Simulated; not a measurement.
C2H5B2N: several calculations on one system

## 1. Relaxation

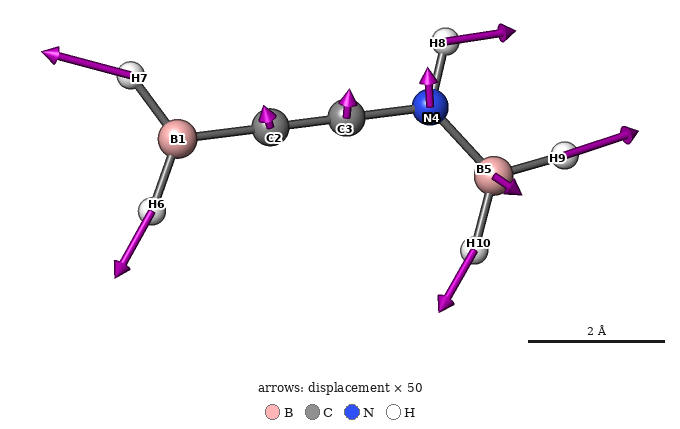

A relaxation of C₂H₅B₂N. The starting structure is drawn; purple arrows show the displacements, magnified 50 times. The two geometries are superimposed by the best rigid fit.

The picture is a ball-and-stick view, seen at a tilt.

The run was meant to prepare an end point of a later path (hydrogen shift) calculation, from a guessed geometry; whether the relaxed structure still is that end point isn't judged here.

The calculation used an electronic-structure code, RKS PBE0-D4/def2-mTZVP.

Input file:
```yaml
crystal:
  periodic: [false, false, false]
  atoms:
    - { symbol: B, position_ang: [-0.61404, 1.78515, -1.92043] }
    - { symbol: C, position_ang: [-0.28296, 0.67447, -0.99441] }
    - { symbol: C, position_ang: [-0.00839, -0.23538, -0.23826] }
    - { symbol: "N", position_ang: [0.29448, -1.23507, 0.59273] }
    - { symbol: B, position_ang: [0.51814, -1.1217, 1.9665] }
    - { symbol: H, position_ang: [-0.7151, 2.87572, -1.50591] }
    - { symbol: H, position_ang: [-0.77453, 1.55862, -3.05908] }
    - { symbol: H, position_ang: [0.36248, -2.13458, 0.12758] }
    - { symbol: H, position_ang: [0.78153, -2.09609, 2.55915] }
    - { symbol: H, position_ang: [0.43839, -0.07113, 2.47214] }
basis:
  gaussian: { orbitals: def2-mTZVP }
hamiltonian:
  xc: pbe0
  dispersion: d4
relax:
  f_tol: 0.02
  max_steps: 50
output:
  orbitals: {}
```

Run as
```bash
dft run input.yaml --threads 2 --pin off --max-ram 3072MiB --backend cpu --events-out ev --progress --plain --runs-dir out
```

**Atoms of which element are displaced furthest, and by how much?**

Hydrogen: up to 0.028 Å, against 0.012 Å for nitrogen.

**What happened in the run?**

The energy falls by 3.17 kJ/mol in 5 geometry steps. Largest force component: 0.88 eV/Å at the start, 0.0087 eV/Å at the end. H7 moves most after the best rigid fit: 0.028 Å. Largest moves by element: H 0.028 Å, N 0.012 Å, B 0.011 Å, C 0.009 Å. Among the contacts that change: B1–H6 1.171 → 1.193 Å, N4–B5 1.396 → 1.416 Å. The run took 10 s on 2 threads of Intel(R) Xeon(R) 6975P-C (Granite Rapids), on a shared host, peak memory 0.22 GiB.

## 2. Relaxation

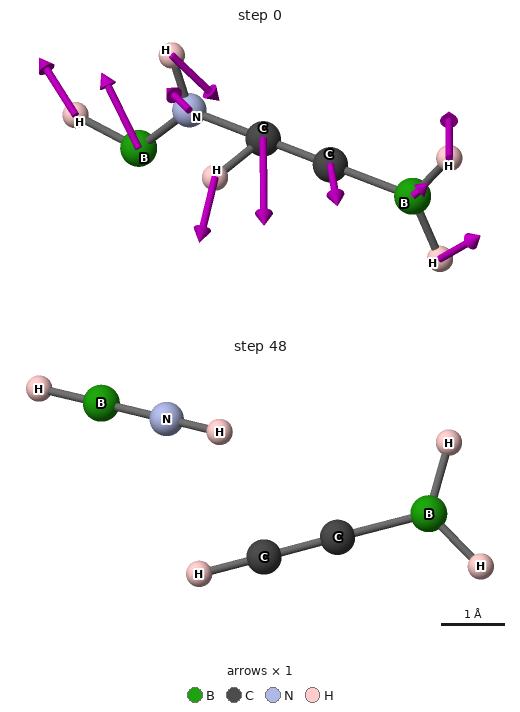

The structure of C$_{2}$H$_{5}$B$_{2}$N before (top) and after (bottom) a relaxation, at one scale. The purple arrows give the displacements, at their true length.

Style: ball-and-stick. Shown from a free direction.

The run was meant to prepare an end point of a later path (hydrogen shift) calculation, from a guessed geometry; whether the relaxed structure still is that end point isn't judged here.

These are results of RKS PBE0-D4/def2-mTZVP, not measurements.

The input:
```yaml
crystal:
  periodic: [false, false, false]
  atoms:
    - { symbol: B, position_ang: [-0.61404, 1.78515, -1.92043] }
    - { symbol: C, position_ang: [-0.28296, 0.67447, -0.99441] }
    - { symbol: C, position_ang: [-0.00839, -0.23538, -0.23826] }
    - { symbol: "N", position_ang: [0.29448, -1.23507, 0.59273] }
    - { symbol: B, position_ang: [0.51814, -1.1217, 1.9665] }
    - { symbol: H, position_ang: [-0.7151, 2.87572, -1.50591] }
    - { symbol: H, position_ang: [-0.77453, 1.55862, -3.05908] }
    - { symbol: H, position_ang: [0.36248, -2.13458, 0.12758] }
    - { symbol: H, position_ang: [0.78153, -2.09609, 2.55915] }
    - { symbol: H, position_ang: [-0.91699, -0.46022, 0.32031] }
basis:
  gaussian: { orbitals: def2-mTZVP }
hamiltonian:
  xc: pbe0
  dispersion: d4
relax:
  f_tol: 0.02
  max_steps: 50
```

Launched with:
```bash
dft run input.yaml --threads 2 --pin off --max-ram 3072MiB --backend cpu --events-out ev --progress --plain --runs-dir out
```

### What changed between the two?

The atom that moves furthest after the best rigid fit is C3 (1.68 Å). Largest moves by element: C 1.68 Å, B 1.36 Å, H 1.21 Å, N 0.74 Å. Some distances before and after: C3–N4 1.335 → 3.312 Å, C3–B5 2.434 → 4.381 Å, N4–H10 1.464 → 3.183 Å, N4–B5 1.396 → 1.234 Å. Bonds break, among them: C3–N4 (1.33 → 3.31 Å). Among the angles between lasting bonds that change: C2–C3–H10 106.6° → 179.5°, N4–B5–H9 117.8° → 179.7°, B5–N4–H8 120.8° → 179.6°. Over 43 accepted moves (48 points after the start) the energy falls by 132.7 kcal/mol. The largest force component goes from 4.2 to 0.0071 eV/Å. The line search rejected the trial steps at points 19, 22, 28, 37, 43 of the run, counted from 0. The forces were under the threshold at step 33 (counted from 0), but the run went on from there. The run took 71 s on 2 threads of Intel(R) Xeon(R) 6975P-C (Granite Rapids), on a shared host, peak memory 0.22 GiB.

## 3. Path

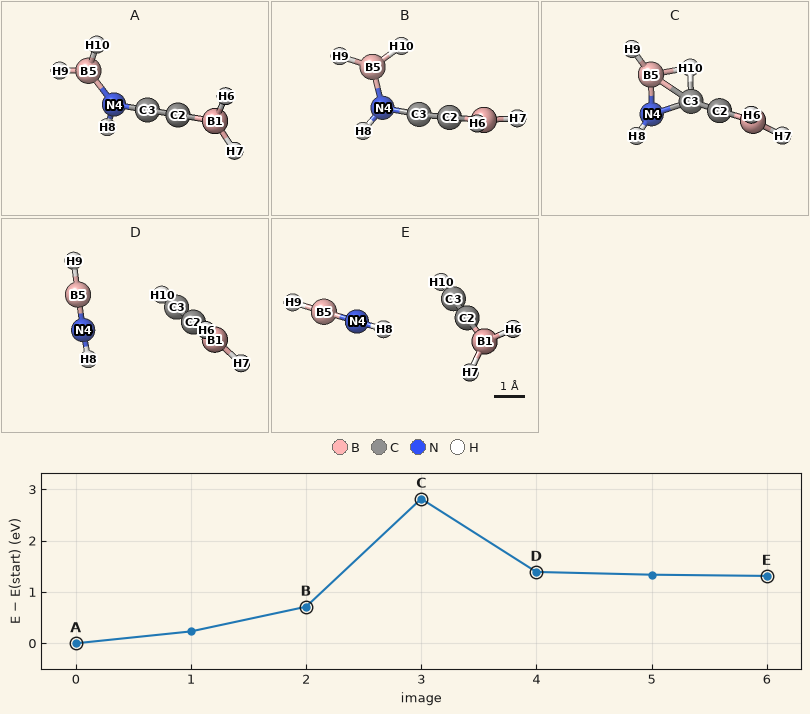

NEB run on C₂H₅B₂N. Images are numbered from 0 (start) to 6 (end). Frames A to E are images 0, 2, 3, 4, 6. The picture is a ball-and-stick view, seen at a tilt.

Computed with RKS PBE0-D4/def2-mTZVP. Run with 5 movable images; climbing image; force threshold 0.05 eV/Å; iteration limit 60; starting path through a guess of the saddle point.

**Describe the mechanism and the energy profile.**

The highest point, image 3, lies 2.82 eV above the start and 1.50 eV above the end; the end is at +1.31 eV relative to the start. Breaking: B5–H10 (1.19 → 1.41 at the top → 4.04 Å), C3–N4 (1.33 → 1.49 at the top → 3.31 Å). Forming: C3–H10 (2.76 → 1.27 at the top → 1.07 Å). The band converged in 56 iterations. The largest component of the band force went from 57 to 0.045 eV/Å. The climbing image converged on the top of the path. Its vibrational analysis gives one imaginary mode (690i cm⁻¹), as a transition state must have.

The run took 6.9 min on 2 threads of Intel(R) Xeon(R) 6975P-C (Granite Rapids), on a shared host, peak memory 0.23 GiB.
